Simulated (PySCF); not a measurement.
C5H7FSi

Input file:

```
{"job": {"kind": "nmr", "xc": "PBE0", "basis": "pcSseg-1"}, "charge": 0, "multiplicity": 1}
C      3.204166    -0.105412     0.580642
C      2.043001    -0.132984     0.893080
Si     0.253449    -0.158463     1.335801
C     -0.835635    -1.172551     0.127388
C     -1.278741     0.105963    -0.613936
C     -0.798501     1.166432     0.389525
F     -0.143863     2.226946    -0.214218
H      4.220854    -0.082789     0.310624
H      0.051515    -0.268278     2.780183
H     -0.345585    -1.900733    -0.514212
H     -1.675667    -1.673801     0.605052
H     -2.345469     0.150299    -0.831321
H     -0.731745     0.227784    -1.547891
H     -1.618458     1.617116     0.957142
```

Run with:

```sh
OMP_NUM_THREADS=1 python probes_run.py task.json out
```

Geometry: GFN2-xTB.

The calculation used PBE0/pcSseg-1, SCF density, gas phase, non-relativistic in PySCF 2.14.0.

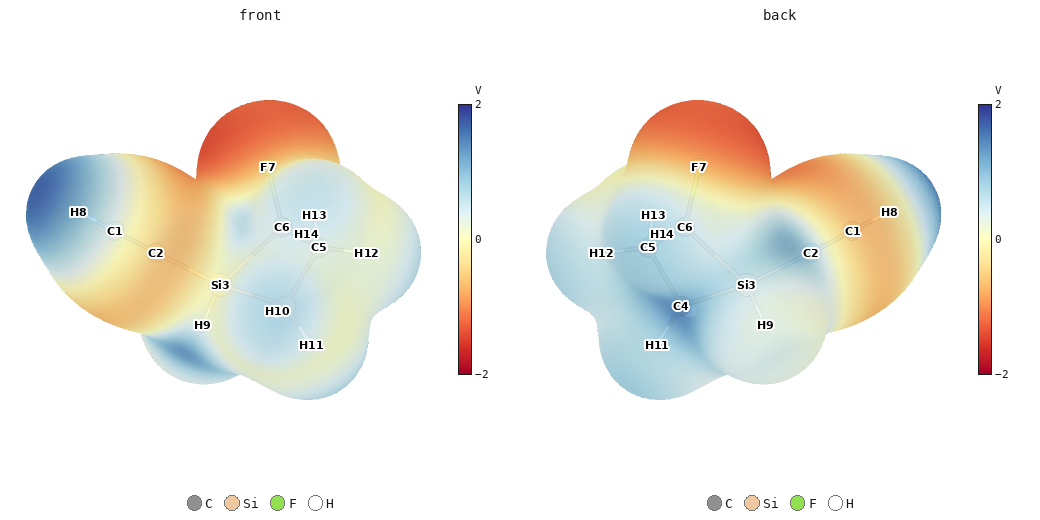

Figure 1. The molecular electrostatic potential painted on the density surface at 0.002 e/bohr³, seen from the front and from behind; red is negative and blue positive.

Where is the surface potential most negative and most positive?

Answer. The most negative region (about −1.4 V) lies over F7, the most positive (about +1.7 V) over H8.

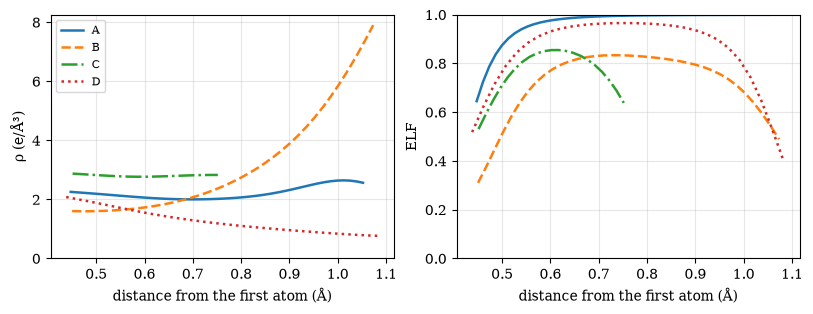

Figure 2. Total electron density and electron localisation function along straight lines between neighbouring atoms. The curves leave out the atomic cores.

Which curve belongs to which contact (C–C, C–F, C–H and C–Si)? The first atom named is at distance zero.

Answer. Curve A: C–H (1.05 Å): ρ at the midpoint is about 2.2 e/Å³; the ELF climbs to about 1 towards the hydrogen, as it does in any bond to H: an ordinary covalent bond to hydrogen. Curve B: C–F (1.38 Å): ρ at the midpoint is about 2 e/Å³, with its minimum of 1.6 e/Å³ about 0.5 Å from C; the ELF peaks at about 0.85 between the atoms; a polar covalent bond. Curve C: C–C (1.20 Å): ρ is about 2.8 e/Å³ halfway; the ELF peaks at about 0.85 between the atoms: a multiple bond. Curve D: C–Si (1.84 Å): the density is about 0.93 e/Å³ at the midpoint; the ELF peaks at about 0.95 between the atoms: a shared electron pair.

Timing: the PBE0/pcSseg-1 NMR shielding run behind this (14 atoms in its input) took 43 s (wall time) on one thread of Arm Neoverse N1, with a peak memory of 0.74 GiB. The host was shared, so the time is rough.
